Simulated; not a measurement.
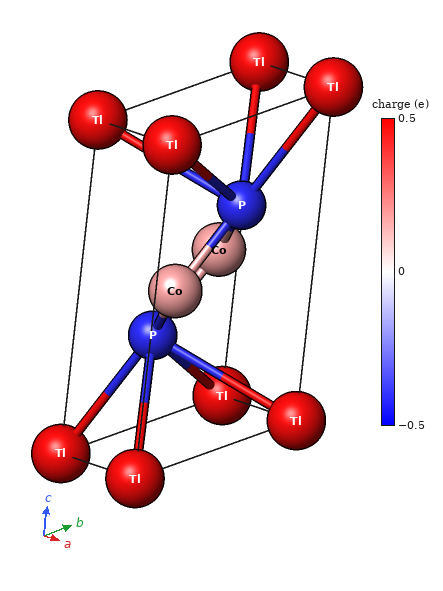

We look at a ball-and-stick model of the crystal slightly off an axis. The wireframe shows the simulation cell. The atoms of this TlCo$_{2}$P$_{2}$ cell are coloured by their Bader charge.

Method used: DFT, PAW plane waves, PBE, spin-orbit. It ran with wavefunction cutoff 420 eV, k-point mesh 5×5×5, Fermi-Dirac smearing of 0.094 eV, spinor wavefunctions.

Q: What do the colours say about charge transfer?

A: Most positive: Tl; most negative: P. Charges: about Tl +0.5 e; Co +0.2 e; P -0.4 e.

Origin of the cell: a generated cell, made by putting these elements into a known structure type (the compound may or may not exist in this form). This is the structure after a relaxation with DFT, PAW plane waves, PBE, spin-orbit.

Cost: the run behind this (5 atoms in its input) took 20 min of wall time on 2 threads (processor not recorded). The program was a development build.
